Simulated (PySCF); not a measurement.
**C₄H₄FOSi (doublet): density, localisation and related maps**

```tsv
atom	x (Å)	y (Å)	z (Å)
O	-2.9105	0.6538	-0.0054
C	-1.7463	0.3312	-0.0428
C	-0.9581	-0.7069	-0.6536
C	0.2338	-0.2252	-0.1227
Si	1.9583	-0.7059	-0.1979
F	3.0366	0.1905	0.5909
C	-0.4685	0.9327	0.5922
H	-1.1910	-1.5433	-1.2859
H	2.7013	-1.7607	-0.8273
H	-0.2093	1.9315	0.2468
H	-0.4410	0.9050	1.6797
```

Geometry: GFN2-xTB.

All numbers below come from UKS B3LYP, pcH-1 on C F H O Si, non-relativistic, mean-field spin-orbit, GIAO (PySCF 2.14.0, density-fitted response routines).

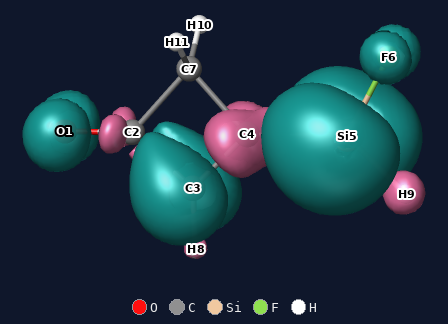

Figure 1. Isosurfaces of the spin density at +0.015 (teal) and −0.015 e/Å³ (pink), seen at a tilt.

Where is the unpaired spin?

Answer. The unpaired spin (1 electron) lies mostly on Si5 (about 0.5), C3 (about 0.2) and O1 (about 0.1), in electrons by Hirshfeld's partition.

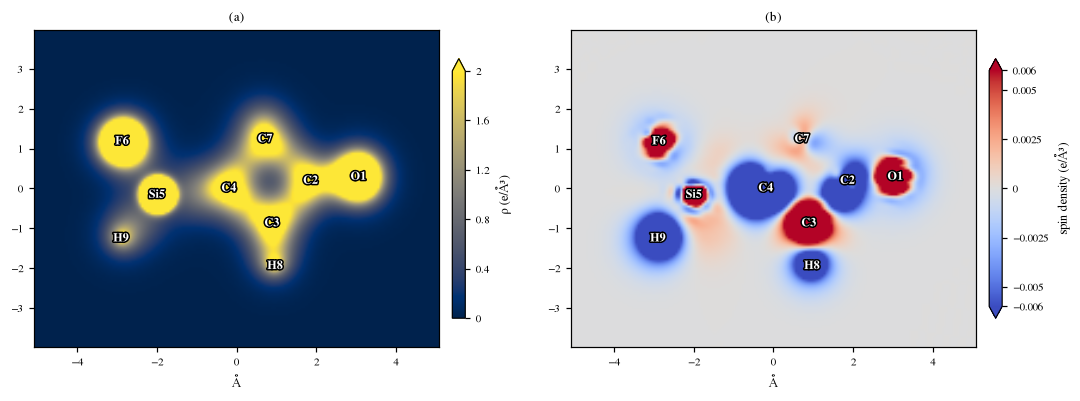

Figure 2. (a) electron density; (b) spin density on the plane of atoms O1, C2 and C7.

Interpret the plot.

Answer.
- The plane passes through O, C, Si, F and H nuclei.
- C–O (1.21 Å): ρ at the midpoint is about 3.3 e/Å³.
- C–C (1.39 Å): the density is about 2.1 e/Å³ at the midpoint.
- Si–F (1.61 Å): the density is about 1.1 e/Å³ at the midpoint.
- C–Si (1.79 Å): ρ is about 1 e/Å³ halfway.
- C–H (1.07 Å): ρ is about 2.1 e/Å³ halfway.

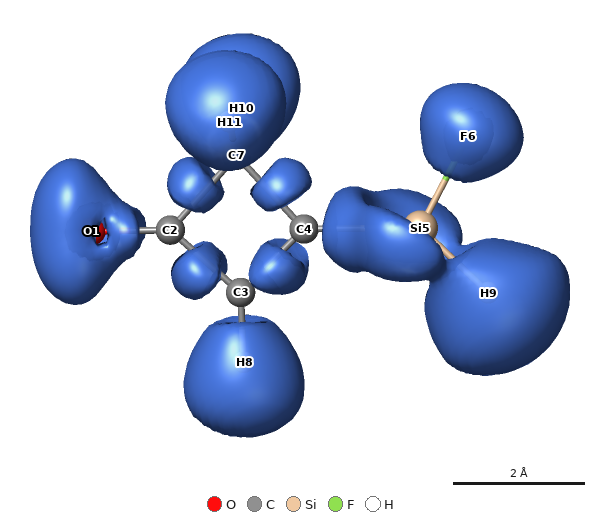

Figure 3. Isosurface of the electron localisation function at 0.75 (blue), seen across its widest extent. Core shells and regions of very low density are left out.

What do the ELF domains correspond to?

Answer. At this value the surface marks out four regions between bonded C–C atoms (shared pairs), three regions around hydrogen nuclei, one region on O in which the atom's valence shell and bonds are merged, one region wrapped around F (its lone pairs, merged into a ring or cap) and one joined region spread over several atoms (H, Si), in which their bonds and any lone pairs are merged. Along the contacts the grid gives the following. C–O (1.21 Å): the ELF peaks at about 0.85 between the atoms; a multiple bond. C–C (1.39 Å): the ELF peaks at about 0.95 between the atoms (a covalent bond).

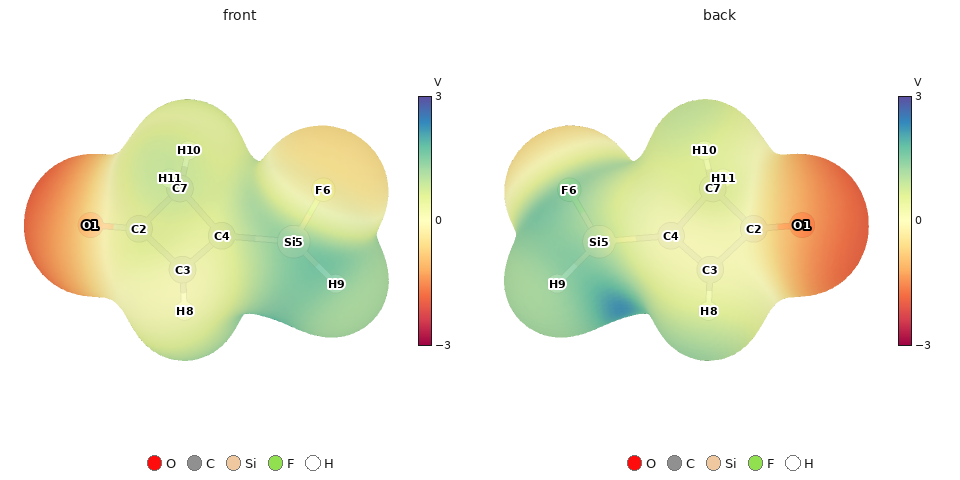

Figure 4. The molecular electrostatic potential painted on the density surface at 0.002 e/bohr³, seen from the front and from behind; the colour scale runs from red (negative) to blue (positive).

Which sites attract a positive test charge, and which a negative one?

Answer. A positive charge is drawn to the negative regions and a negative charge to the positive ones. The most negative region (about −1.9 V, or −44 kcal/mol for a unit charge) lies over O1, the most positive (about +2.2 V, or +51 kcal/mol for a unit charge) over Si5. O1 is a likely acceptor of a hydrogen bond.

The PySCF run behind this (11 atoms in its input) took 59 s of wall time on one thread of Arm Neoverse V1, with a peak memory of 0.78 GiB. The host was shared with other jobs.
